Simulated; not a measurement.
**FH3Si + H2: molecular dynamics**

The plan is to follow the two partners and see whether they stay together, part or react. The start is relaxed first. Runs: 250 steps of 0.5 fs under a Nosé-Hoover thermostat at 200 K; 250 steps of 1 fs at constant energy, with velocities drawn for 300 K. SMILES of the start: [H][H].[SiH3]F.

All numbers below are computed with an electronic-structure code (RKS PBE0-D4/cc-pVDZ).

## 1. The starting structure

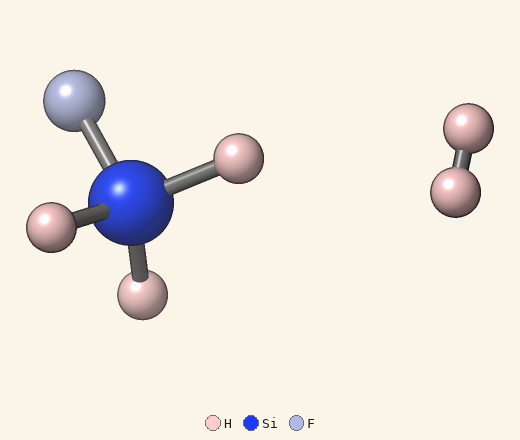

Start, viewed from a chosen angle; hydrogen pink, silicon blue, fluorine light blue.

As a file:

```xyz
7

H    -0.3167   -0.0551   -3.1567
H     0.4347    0.0490   -2.9761
Si    0.0546    0.0230    1.1803
F    -1.2969   -0.3509    1.9626
H    -0.3050    0.0110   -0.2279
H     1.0035   -1.0170    1.5450
H     0.4257    1.3399    1.6728
```

## 2. Relaxing the start

File input.yaml:

```yaml
crystal:
  periodic: [false, false, false]
  atoms:
    - { symbol: H, position_ang: [-0.3167, -0.0551, -3.1567] }
    - { symbol: H, position_ang: [0.4347, 0.049, -2.9761] }
    - { symbol: Si, position_ang: [0.0546, 0.023, 1.1803] }
    - { symbol: F, position_ang: [-1.2969, -0.3509, 1.9626] }
    - { symbol: H, position_ang: [-0.305, 0.011, -0.2279] }
    - { symbol: H, position_ang: [1.0035, -1.017, 1.545] }
    - { symbol: H, position_ang: [0.4257, 1.3399, 1.6728] }
basis:
  gaussian: { orbitals: cc-pVDZ }
hamiltonian:
  xc: pbe0
  dispersion: d4
relax:
  f_tol: 0.02
  max_steps: 40
scf:
  lower_state_search: "off"
```

Run with:

```sh
> dft run input.yaml --threads 1 --pin off --max-ram 2048MiB --backend cpu --events-out ev --progress --plain --runs-dir out
```

What it wrote (excerpt; [...] marks lines left out):

```text
Warning: RAYON_NUM_THREADS=1 ignored (pool sized by the plan → 1); use --threads N
[...]
Functional definition: PBE0
[...]
607 factors; integrals over basis functions are off by at most 3.4e-4 eV
[...]
mean field -10669.84601354 eV, -392.1096087162 hartree, gradient 8.3e-6 eV, S^2 0.000000; 0 other end points of the search recorded, 0 dependent functions left out
[...]
reference -10669.84603865 eV, -392.1096096389 hartree; 14, 14 occupied and 43, 43 virtual orbitals, 607 factors
relax step   1: F+E_penalty+E_count = -10669.89364250 eV  Δ(F+E_penalty+E_count) = +0.000e0 eV  max|allowed force component| = 1.508e0 eV/Å  Δτ_max = 0.0000 Å  (11 SCF iters, accepted)
[...]
relax step   3: F+E_penalty+E_count = -10670.01581349 eV  Δ(F+E_penalty+E_count) = -1.059e-2 eV  max|allowed force component| = 1.982e-1 eV/Å  Δτ_max = 0.0364 Å  (14 SCF iters, accepted)
[...]
relax step   4: F+E_penalty+E_count = -10670.01657553 eV  Δ(F+E_penalty+E_count) = -7.620e-4 eV  max|allowed force component| = 1.495e-2 eV/Å  Δτ_max = 0.0191 Å  (12 SCF iters, accepted)
Total energy: -10670.01660099 eV, -392.1158776893 hartree
Atom 0 at    -0.305226    -0.053908    -3.256958 Å, force     0.001775     0.000345     0.002238 eV/Å
Atom 1 at     0.431008     0.047278    -3.090127 Å, force    -0.001210    -0.000379    -0.003540 eV/Å
Atom 2 at     0.017782     0.013272     1.243820 Å, force     0.014954     0.004108    -0.008073 eV/Å
Atom 3 at    -1.368554    -0.370836     2.049156 Å, force    -0.010053    -0.002782     0.006217 eV/Å
Atom 4 at    -0.281665     0.020255    -0.219379 Å, force     0.000382    -0.000027     0.004970 eV/Å
Atom 5 at     1.045592    -1.020691     1.571135 Å, force    -0.004026     0.004049    -0.000777 eV/Å
Atom 6 at     0.460963     1.364530     1.702353 Å, force    -0.001822    -0.005313    -0.001036 eV/Å
Dipole moment:     0.270878     0.075320    -0.168640 e Å
Checks for a lower state left out: stability, starts, cluster_reference, orbital_swaps, neighbouring_geometries, increment
```

It took 9.3 s on 1 thread of an x86-64 CPU, shared host; peak memory 0.11 GiB.

Step by step:

| step | energy from step 1 (eV) | largest force component (eV/Å) |
| --- | --- | --- |
| 1 | 0.0000 | 1.5079 |
| 2 | -0.1116 | 0.6514 |
| 3 | -0.1222 | 0.1982 |
| 4 | -0.1229 | 0.0150 |

Step 1 is the start.

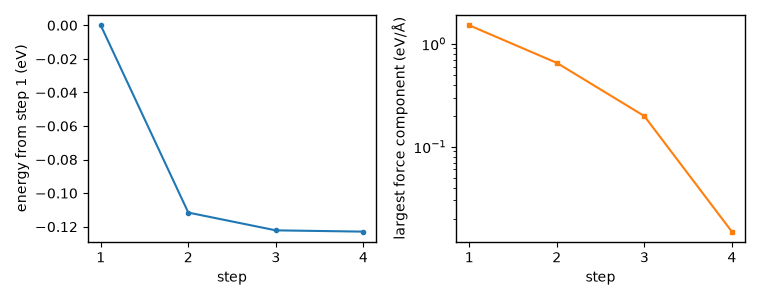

Energy and largest force along the relaxation.

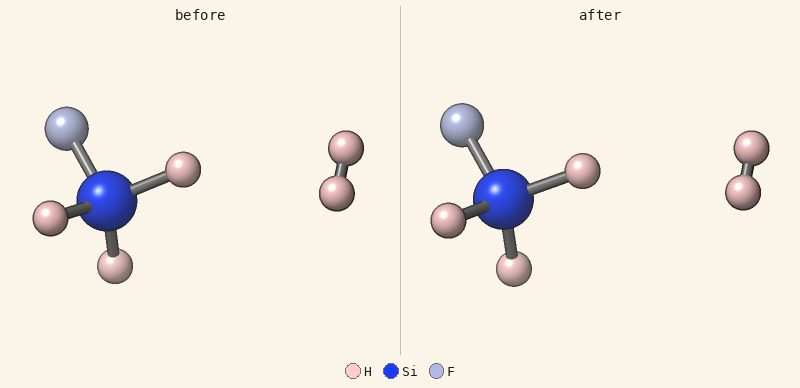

Before and after, at one scale.

After: Bond lengths: Si3–F4 1.649 Å, Si3–H5 1.494 Å, Si3–H6 1.494 Å, Si3–H7 1.494 Å. Angles: F4–Si3–H5 108.1°, F4–Si3–H6 108.1°, F4–Si3–H7 108.1°, H5–Si3–H6 110.8°, H5–Si3–H7 110.8°, H6–Si3–H7 110.8°.

## 3. Run 1

250 steps of 0.5 fs under a Nosé-Hoover thermostat at 200 K, from the relaxed start.

File input.yaml:

```yaml
crystal:
  periodic: [false, false, false]
  atoms:
    - { symbol: H, position_ang: [-0.305226, -0.053908, -3.256958] }
    - { symbol: H, position_ang: [0.431008, 0.047278, -3.090127] }
    - { symbol: Si, position_ang: [0.017782, 0.013272, 1.24382] }
    - { symbol: F, position_ang: [-1.368554, -0.370836, 2.049156] }
    - { symbol: H, position_ang: [-0.281665, 0.020255, -0.219379] }
    - { symbol: H, position_ang: [1.045592, -1.020691, 1.571135] }
    - { symbol: H, position_ang: [0.460963, 1.36453, 1.702353] }
basis:
  gaussian: { orbitals: cc-pVDZ }
hamiltonian:
  xc: pbe0
  dispersion: d4
md:
  timestep: 0.5
  n_steps: 250
  ensemble: nvt_nose_hoover
  temperature: 200.0
  initial_velocities: maxwell_boltzmann
  seed: 455151
scf:
  lower_state_search: "off"
```

Run with:

```sh
> dft run input.yaml --threads 1 --pin off --max-ram 2048MiB --backend cpu --events-out ev --progress --plain --runs-dir out
```

What it wrote (excerpt; [...] marks lines left out):

```text
Warning: RAYON_NUM_THREADS=1 ignored (pool sized by the plan → 1); use --threads N
[...]
[... 1 set-up line as earlier in the session ...]
[...]
606 factors; integrals over basis functions are off by at most 4.1e-4 eV
[...]
mean field -10669.96981632 eV, -392.1141583844 hartree, gradient 2.3e-6 eV, S^2 0.000000; 0 other end points of the search recorded, 0 dependent functions left out
[...]
reference -10669.96984177 eV, -392.1141593199 hartree; 14, 14 occupied and 43, 43 virtual orbitals, 606 factors
md step     0: t =     0.00 fs  T =   200.0 K  F+E_penalty+E_count = -10670.01657602 eV  E_kin = 0.129260 eV  conserved = -10669.88731602 eV  (12 SCF iters)
[...]
md step    18: t =     9.00 fs  T =    93.6 K  F+E_penalty+E_count = -10669.94757885 eV  E_kin = 0.060524 eV  conserved = -10669.88716602 eV  (12 SCF iters)
[...]
md step    36: t =    18.00 fs  T =   169.0 K  F+E_penalty+E_count = -10669.99557738 eV  E_kin = 0.109213 eV  conserved = -10669.88718787 eV  (12 SCF iters)
[...]
md step    54: t =    27.00 fs  T =   113.7 K  F+E_penalty+E_count = -10669.95859929 eV  E_kin = 0.073500 eV  conserved = -10669.88711303 eV  (12 SCF iters)
[...]
md step    72: t =    36.00 fs  T =   162.7 K  F+E_penalty+E_count = -10669.98879227 eV  E_kin = 0.105137 eV  conserved = -10669.88723848 eV  (12 SCF iters)
md step    73: t =    36.50 fs  T =   165.7 K  F+E_penalty+E_count = -10669.99065183 eV  E_kin = 0.107097 eV  conserved = -10669.88725885 eV  (12 SCF iters)
```

## 4. The output, continued: dynamics from the start

The log, continued (excerpt; [...] marks lines left out):

```text
md step    74: t =    37.00 fs  T =   167.1 K  F+E_penalty+E_count = -10669.99146118 eV  E_kin = 0.108015 eV  conserved = -10669.88727236 eV  (12 SCF iters)
[...]
md step    98: t =    49.00 fs  T =   158.9 K  F+E_penalty+E_count = -10669.98297477 eV  E_kin = 0.102668 eV  conserved = -10669.88715424 eV  (12 SCF iters)
[...]
md step   122: t =    61.00 fs  T =   127.5 K  F+E_penalty+E_count = -10669.95853881 eV  E_kin = 0.082385 eV  conserved = -10669.88716404 eV  (12 SCF iters)
[...]
md step   146: t =    73.00 fs  T =   205.1 K  F+E_penalty+E_count = -10670.00315820 eV  E_kin = 0.132550 eV  conserved = -10669.88724864 eV  (12 SCF iters)
[...]
md step   169: t =    84.50 fs  T =   153.1 K  F+E_penalty+E_count = -10669.96411355 eV  E_kin = 0.098945 eV  conserved = -10669.88713076 eV  (12 SCF iters)
md step   170: t =    85.00 fs  T =   157.6 K  F+E_penalty+E_count = -10669.96677287 eV  E_kin = 0.101887 eV  conserved = -10669.88711736 eV  (12 SCF iters)
```

## 5. The output, continued: dynamics from the start

The log, continued (excerpt; [...] marks lines left out):

```text
md step   171: t =    85.50 fs  T =   163.8 K  F+E_penalty+E_count = -10669.97045782 eV  E_kin = 0.105853 eV  conserved = -10669.88711672 eV  (11 SCF iters)
[...]
md step   191: t =    95.50 fs  T =   176.3 K  F+E_penalty+E_count = -10669.97143769 eV  E_kin = 0.113953 eV  conserved = -10669.88718414 eV  (12 SCF iters)
[...]
md step   211: t =   105.50 fs  T =   210.3 K  F+E_penalty+E_count = -10669.98638849 eV  E_kin = 0.135949 eV  conserved = -10669.88722872 eV  (12 SCF iters)
[...]
md step   231: t =   115.50 fs  T =   183.3 K  F+E_penalty+E_count = -10669.95983486 eV  E_kin = 0.118463 eV  conserved = -10669.88706738 eV  (12 SCF iters)
[...]
md step   249: t =   124.50 fs  T =   247.8 K  F+E_penalty+E_count = -10669.99225411 eV  E_kin = 0.160138 eV  conserved = -10669.88719568 eV  (12 SCF iters)
[...]
md step   250: t =   125.00 fs  T =   250.4 K  F+E_penalty+E_count = -10669.99340074 eV  E_kin = 0.161855 eV  conserved = -10669.88722001 eV  (12 SCF iters)
Total energy: -10669.99342524 eV, -392.1150259963 hartree
Atom 0 at     1.985365     0.314796    -1.820135 Å, force    -0.002749     0.004011    -0.027955 eV/Å
Atom 1 at     1.749764     0.442637    -2.534398 Å, force    -0.005665    -0.006515     0.048634 eV/Å
Atom 2 at    -0.230704    -0.049006     0.992615 Å, force    -0.708688     0.484528     0.316694 eV/Å
Atom 3 at    -1.125411    -0.308947     2.379719 Å, force     0.506844    -0.123083    -0.456890 eV/Å
Atom 4 at    -1.254829    -0.008396    -0.118624 Å, force     0.336157    -0.028548     0.119587 eV/Å
Atom 5 at     0.786081    -1.122199     0.765224 Å, force    -0.083520    -0.022438     0.131454 eV/Å
Atom 6 at     0.424985     1.299359     1.183724 Å, force    -0.042379    -0.307954    -0.131525 eV/Å
Dipole moment:     0.211312     0.027044    -0.296619 e Å
Checks for a lower state left out: stability, starts, cluster_reference, orbital_swaps, neighbouring_geometries, increment
```

Run time: 9 min. Hardware: 1 thread of an x86-64 CPU, shared host; peak memory 0.11 GiB.

## 6. Frames and traces

One step in 18; energies are changes from step 0:

| time (fs) | T (K) | potential energy change (meV/atom) | conserved energy change (meV/atom) | closest contact of the partners (Å) |
| --- | --- | --- | --- | --- |
| 0.0 | 200 | 0.0 | 0.00 | 2.96 |
| 9.0 | 94 | 9.9 | 0.02 | 2.90 |
| 18.0 | 169 | 3.0 | 0.02 | 2.74 |
| 27.0 | 114 | 8.3 | 0.03 | 2.71 |
| 36.0 | 163 | 4.0 | 0.01 | 2.61 |
| 45.0 | 145 | 5.9 | 0.01 | 2.53 |
| 54.0 | 176 | 3.4 | 0.01 | 2.47 |
| 63.0 | 124 | 8.7 | 0.03 | 2.47 |
| 72.0 | 205 | 1.8 | 0.02 | 2.62 |
| 81.0 | 131 | 9.3 | 0.02 | 2.78 |
| 90.0 | 222 | 1.7 | 0.01 | 2.85 |
| 99.0 | 154 | 8.8 | 0.03 | 2.92 |
| 108.0 | 203 | 5.3 | 0.03 | 3.12 |
| 117.0 | 196 | 7.1 | 0.03 | 3.31 |
| 125.0 | 250 | 3.3 | 0.01 | 3.19 |

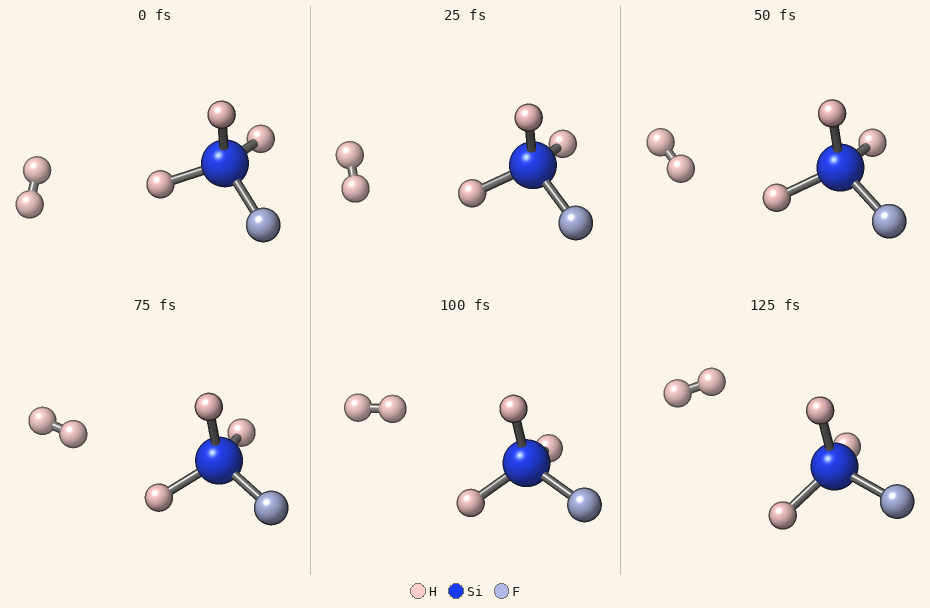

Six frames of the run, seen from a chosen angle. Sticks join atoms within a bonding distance in each frame.

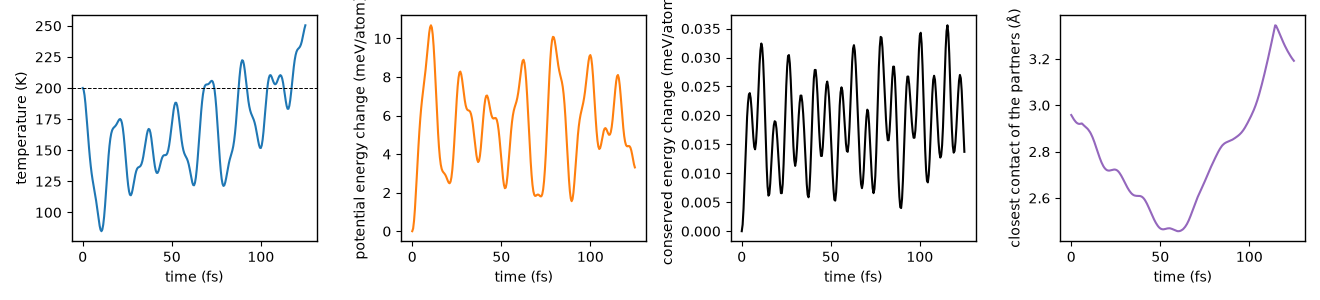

Time series of the run, each on its own scale. The dashed line is the set temperature.

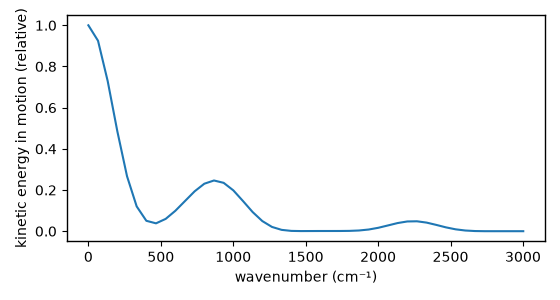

Power spectrum of the mass-weighted velocities; a run of 125 fs resolves no finer than about 530 cm⁻¹.

## 7. Positions and forces

Positions (Å) and forces (eV/Å):

```xyz
7
time_fs=15.5 T=159 dE=0.0268
H    -0.125   -0.026   -3.031   -0.023   -0.004   -0.002
H     0.624    0.106   -3.034    0.025    0.004   -0.008
Si   -0.005    0.012    1.206   -0.048   -0.073    0.268
F    -1.353   -0.373    2.096    0.163    0.284   -0.293
H    -0.336    0.050   -0.256   -0.054   -0.121    0.165
H     0.985   -1.037    1.575    0.117   -0.084   -0.189
H     0.543    1.346    1.613   -0.182   -0.006    0.059
7
time_fs=31.0 T=136 dE=0.0440
H     0.081    0.006   -2.807   -0.038   -0.008    0.013
H     0.801    0.162   -2.995    0.046    0.009   -0.025
Si   -0.027   -0.002    1.189   -0.262    0.293   -0.700
F    -1.325   -0.353    2.121   -0.233   -0.302    0.404
H    -0.537   -0.060   -0.228    0.148    0.213    0.159
H     1.029   -1.041    1.289    0.155   -0.051    0.294
H     0.391    1.372    1.622    0.184   -0.154   -0.146
7
time_fs=47.0 T=146 dE=0.0411
H     0.336    0.048   -2.579   -0.057   -0.016    0.035
H     0.964    0.214   -2.973    0.067    0.016   -0.047
Si   -0.055   -0.009    1.144   -0.272    0.743    0.136
F    -1.309   -0.356    2.178    0.343    0.087   -0.311
H    -0.604    0.071   -0.263    0.138   -0.260    0.327
H     1.033   -0.981    1.383    0.040   -0.392   -0.153
H     0.529    1.343    1.485   -0.259   -0.178    0.014
7
time_fs=62.5 T=122 dE=0.0623
H     0.630    0.100   -2.380   -0.050   -0.015    0.050
H     1.108    0.257   -2.950    0.057    0.017   -0.058
Si   -0.087   -0.002    1.121   -0.275   -0.221   -0.435
F    -1.268   -0.353    2.212   -0.218    0.207    0.045
H    -0.650   -0.111   -0.285    0.001    0.337    0.390
H     0.831   -1.154    1.225    0.538    0.008    0.124
H     0.476    1.360    1.447   -0.053   -0.332   -0.117
7
time_fs=78.0 T=127 dE=0.0666
H     0.950    0.160   -2.217   -0.042   -0.017    0.065
H     1.252    0.297   -2.900    0.041    0.015   -0.064
Si   -0.120   -0.032    1.090   -0.159    1.371   -0.349
F    -1.243   -0.333    2.251    0.036   -0.274    0.176
H    -0.894    0.071   -0.211    0.356   -0.291    0.267
H     1.023   -0.965    1.126   -0.022   -0.531   -0.053
H     0.483    1.331    1.382   -0.211   -0.273   -0.043
7
time_fs=94.0 T=182 dE=0.0405
H     1.282    0.219   -2.074   -0.009   -0.012    0.032
H     1.418    0.340   -2.812    0.010    0.010   -0.029
Si   -0.150   -0.022    1.055   -0.753   -0.032    0.006
F    -1.210   -0.335    2.304    0.336    0.135   -0.420
H    -0.917   -0.097   -0.256    0.136    0.258    0.400
H     0.811   -1.151    1.000    0.329    0.020    0.155
H     0.448    1.342    1.322   -0.049   -0.379   -0.143
7
time_fs=109.5 T=207 dE=0.0363
H     1.617    0.268   -1.946    0.009   -0.003    0.009
H     1.590    0.390   -2.697   -0.010    0.001    0.005
Si   -0.207   -0.034    1.033    0.613    0.416   -0.731
F    -1.151   -0.327    2.326   -0.540    0.081    0.473
H    -1.039    0.015   -0.236    0.171   -0.133    0.407
H     0.806   -1.122    1.056    0.051   -0.143   -0.237
H     0.529    1.282    1.180   -0.293   -0.220    0.075
7
time_fs=125.0 T=250 dE=0.0232
H     1.985    0.315   -1.820   -0.003    0.004   -0.028
H     1.750    0.443   -2.534   -0.006   -0.006    0.049
Si   -0.231   -0.049    0.993   -0.709    0.484    0.317
F    -1.125   -0.309    2.380    0.507   -0.123   -0.457
H    -1.255   -0.008   -0.119    0.336   -0.029    0.120
H     0.786   -1.122    0.765   -0.084   -0.022    0.132
H     0.425    1.299    1.184   -0.042   -0.308   -0.132
```

On run 1: Against a set 200 K the second half averages 186 K with a spread of 32 K. The conserved energy strays from its start by at most 0.04 meV/atom, 0.2 % of the mean kinetic energy, so a step of 0.5 fs is short enough over this time. No bond forms or breaks. The partners' closest contact goes from 2.96 to 3.19 Å; so short a run doesn't show whether they stay bound.

## 8. Run 2

250 steps of 1 fs at constant energy, with velocities drawn for 300 K, from the relaxed start.

input.yaml, as its differences from that of step 3:

```diff
@@ -16,8 +16,8 @@
 md:
-  timestep: 0.5
+  timestep: 1.0
   n_steps: 250
-  ensemble: nvt_nose_hoover
-  temperature: 200.0
+  ensemble: nve
+  temperature: 300.0
   initial_velocities: maxwell_boltzmann
-  seed: 455151
+  seed: 185847
 scf:
```

Run with:

```sh
> dft run input.yaml --threads 1 --pin off --max-ram 2048MiB --backend cpu --events-out ev --progress --plain --runs-dir out
```

What it wrote (excerpt; [...] marks lines left out):

```text
Warning: RAYON_NUM_THREADS=1 ignored (pool sized by the plan → 1); use --threads N
[...]
[... 1 set-up line as earlier in the session ...]
[...]
606 factors; integrals over basis functions are off by at most 4.1e-4 eV
[...]
mean field -10669.96981632 eV, -392.1141583844 hartree, gradient 2.3e-6 eV, S^2 0.000000; 0 other end points of the search recorded, 0 dependent functions left out
[...]
reference -10669.96984177 eV, -392.1141593199 hartree; 14, 14 occupied and 43, 43 virtual orbitals, 606 factors
md step     0: t =     0.00 fs  T =   300.0 K  F+E_penalty+E_count = -10670.01657602 eV  E_kin = 0.193890 eV  conserved = -10669.82268603 eV  (12 SCF iters)
[...]
md step    17: t =    17.00 fs  T =   208.7 K  F+E_penalty+E_count = -10669.95450868 eV  E_kin = 0.134865 eV  conserved = -10669.81964328 eV  (14 SCF iters, 3 dispersion substeps)
[...]
md step    34: t =    34.00 fs  T =   151.3 K  F+E_penalty+E_count = -10669.91722287 eV  E_kin = 0.097781 eV  conserved = -10669.81944149 eV  (14 SCF iters, 3 dispersion substeps)
[...]
md step    51: t =    51.00 fs  T =   204.8 K  F+E_penalty+E_count = -10669.95303689 eV  E_kin = 0.132350 eV  conserved = -10669.82068702 eV  (16 SCF iters, 3 dispersion substeps)
[...]
md step    68: t =    68.00 fs  T =   224.5 K  F+E_penalty+E_count = -10669.96588103 eV  E_kin = 0.145071 eV  conserved = -10669.82080968 eV  (14 SCF iters, 3 dispersion substeps)
md step    69: t =    69.00 fs  T =   209.2 K  F+E_penalty+E_count = -10669.95564034 eV  E_kin = 0.135218 eV  conserved = -10669.82042206 eV  (14 SCF iters, 3 dispersion substeps)
md step    70: t =    70.00 fs  T =   192.2 K  F+E_penalty+E_count = -10669.94467531 eV  E_kin = 0.124196 eV  conserved = -10669.82047922 eV  (14 SCF iters, 3 dispersion substeps)
```

## 9. More of the same log: dynamics from the start

The log, continued (excerpt; [...] marks lines left out):

```text
md step    71: t =    71.00 fs  T =   178.5 K  F+E_penalty+E_count = -10669.93467928 eV  E_kin = 0.115393 eV  conserved = -10669.81928613 eV  (14 SCF iters, 3 dispersion substeps)
[...]
md step    93: t =    93.00 fs  T =   164.7 K  F+E_penalty+E_count = -10669.92617825 eV  E_kin = 0.106421 eV  conserved = -10669.81975769 eV  (14 SCF iters, 3 dispersion substeps)
[...]
md step   115: t =   115.00 fs  T =   158.3 K  F+E_penalty+E_count = -10669.92211497 eV  E_kin = 0.102310 eV  conserved = -10669.81980469 eV  (14 SCF iters, 3 dispersion substeps)
[...]
md step   137: t =   137.00 fs  T =   168.8 K  F+E_penalty+E_count = -10669.92939860 eV  E_kin = 0.109077 eV  conserved = -10669.82032118 eV  (14 SCF iters, 3 dispersion substeps)
[...]
md step   159: t =   159.00 fs  T =   205.0 K  F+E_penalty+E_count = -10669.95330206 eV  E_kin = 0.132478 eV  conserved = -10669.82082451 eV  (14 SCF iters, 3 dispersion substeps)
md step   160: t =   160.00 fs  T =   187.5 K  F+E_penalty+E_count = -10669.94040603 eV  E_kin = 0.121177 eV  conserved = -10669.81922942 eV  (14 SCF iters, 3 dispersion substeps)
md step   161: t =   161.00 fs  T =   194.1 K  F+E_penalty+E_count = -10669.94444759 eV  E_kin = 0.125438 eV  conserved = -10669.81901000 eV  (14 SCF iters, 3 dispersion substeps)
```

## 10. The output, continued: dynamics from the start

Output, continued (excerpt; [...] marks lines left out):

```text
md step   162: t =   162.00 fs  T =   227.9 K  F+E_penalty+E_count = -10669.96827578 eV  E_kin = 0.147319 eV  conserved = -10669.82095710 eV  (14 SCF iters, 3 dispersion substeps)
[...]
md step   181: t =   181.00 fs  T =   188.4 K  F+E_penalty+E_count = -10669.94249986 eV  E_kin = 0.121769 eV  conserved = -10669.82073098 eV  (14 SCF iters, 3 dispersion substeps)
[...]
md step   200: t =   200.00 fs  T =   197.5 K  F+E_penalty+E_count = -10669.94911057 eV  E_kin = 0.127657 eV  conserved = -10669.82145385 eV  (14 SCF iters, 3 dispersion substeps)
[...]
md step   219: t =   219.00 fs  T =   160.1 K  F+E_penalty+E_count = -10669.92316095 eV  E_kin = 0.103459 eV  conserved = -10669.81970153 eV  (14 SCF iters, 3 dispersion substeps)
[...]
Total energy: -10669.92864393 eV, -392.1126453269 hartree
Atom 0 at     0.625591     0.866146    -6.910924 Å, force     0.079464     0.210173    -0.759048 eV/Å
Atom 1 at     0.704698     1.074753    -7.664114 Å, force    -0.079469    -0.210175     0.759053 eV/Å
Atom 2 at     0.016723    -0.111468     1.399109 Å, force    -1.134306     1.203529     0.770023 eV/Å
Atom 3 at    -1.428626    -0.264504     2.232052 Å, force     0.736996    -0.102160    -0.213228 eV/Å
Atom 4 at     0.186881    -1.252810     0.555075 Å, force     0.095305    -1.045936    -0.786814 eV/Å
Atom 5 at     1.158618    -0.014039     2.336209 Å, force     0.103345     0.045728     0.258591 eV/Å
Atom 6 at    -0.163404     1.154822     0.616939 Å, force     0.198666    -0.101159    -0.028577 eV/Å
Dipole moment:     0.318899     0.004184    -0.171780 e Å
Checks for a lower state left out: stability, starts, cluster_reference, orbital_swaps, neighbouring_geometries, increment
```

Wall time 7.7 min (1 thread of an x86-64 CPU, shared host); peak memory 0.11 GiB.

(Continued in part 2 of 2.)
